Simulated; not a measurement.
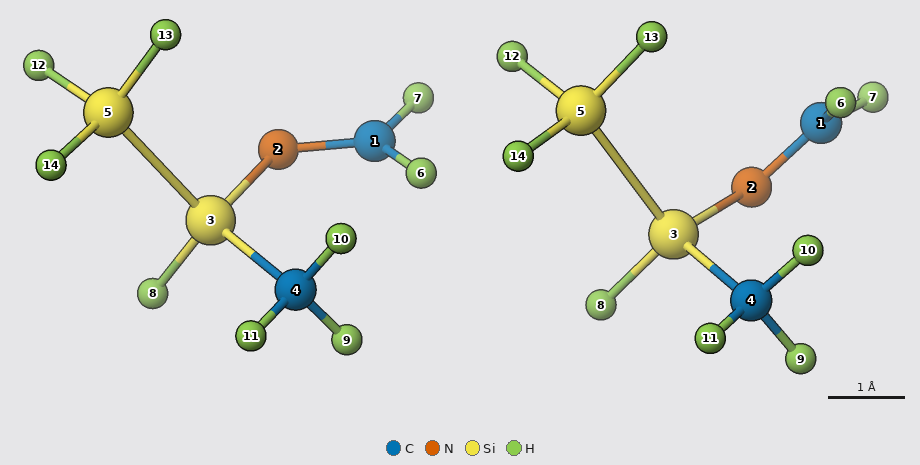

Two geometries of C$_{2}$H$_{9}$NSi$_{2}$, drawn at one scale. One is the start of a relaxation, the other its converged end. The picture is a ball-and-stick view, seen at a tilt.

These are results of an electronic-structure code, RKS PBE0-D4/STO-3G, not measurements. Settings: no spin polarisation; force threshold 0.015 eV/Å; at most 40 steps.

**Which geometry has the lower energy?**

The left one is the relaxed one. The run was meant to prepare an end point of a later path (torsion) calculation, from a guessed geometry; whether the relaxed structure still is that end point isn't judged here. Over 21 accepted moves (25 points after the start) the energy falls by 15.7 kcal/mol. The largest force component goes from 5.4 to 0.0028 eV/Å. The line search rejected the trial steps at points 4, 10, 18, 19 of the run, counted from 0. H6 moves most after the best rigid fit: 1.13 Å. By element the largest moves are H 1.13 Å, N 0.54 Å, C 0.32 Å, Si 0.22 Å. Some distances before and after: Si3–Si5 2.356 → 2.250 Å, N2–Si3 1.732 → 1.818 Å, Si5–H12 1.527 → 1.443 Å, C4–H11 1.020 → 1.094 Å. Among the angles between lasting bonds that change: N2–Si3–Si5 114.2° → 107.7°, C4–Si3–Si5 106.2° → 112.1°, H9–C4–H10 102.1° → 107.9°. Among other motions, groups turn about N2–Si3 by about 50°.

Limits of the set-up: STO-3G is a minimal basis, so the numbers are rough.

Run time: the PBE0-D4/STO-3G relaxation behind this (14 atoms in its input) took 48 s of wall time on one thread of Intel Xeon 6975P-C (Granite Rapids), with a peak memory of 0.15 GiB. The command was `dft run input.yaml --threads 1 --pin off --max-ram 2048MiB --backend cpu --events-out ev --progress --plain --runs-dir out`. The host was shared with other jobs. The program was a development build.
